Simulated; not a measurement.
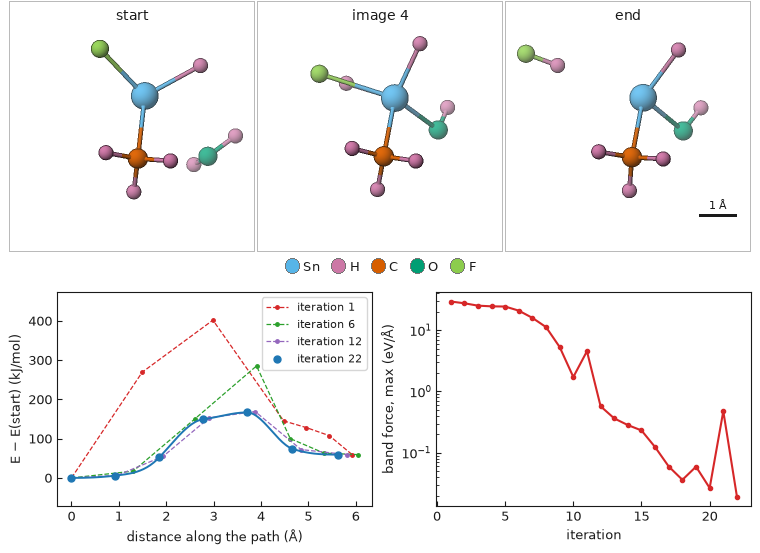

A search for the minimum-energy path of CH6FOSn (multiplicity 2), made up at the start of CH4FSn and H₂O by the nudged elastic band. Images are numbered from 0 (start) to 6 (end). The plot follows the band through its iterations. A ball-and-stick model, seen from a free direction.

Method: UKS PBE-D4/def2-mTZVP. Run with 5 movable images; climbing image; force threshold 0.03 eV/Å; iteration limit 60; spring constant 50.0 eV/Å²; starting path through a guess of the saddle point.

Question: Judge this run.

Answer: The run is converged, with reservations. The band converged in 22 iterations. The largest component of the band force went from 29 to 0.019 eV/Å. The climbing image converged on the top of the path. Its curvatures weren't checked. The spring constant is far from the usual few eV/Å², which spoils the spacing or the steps. The first iteration put the highest image at 401.9 kJ/mol. The highest point, image 4, lies 166.9 kJ/mol above the start and 107.5 kJ/mol above the end; the end is at +59.4 kJ/mol relative to the start.

Limits of the set-up: the start holds two separate molecules, 2.8 Å apart at their closest, whose relative position is a soft coordinate.

The run took 3.2 min on 4 threads of Arm Neoverse V2, with other jobs on the host, peak memory 0.23 GiB.
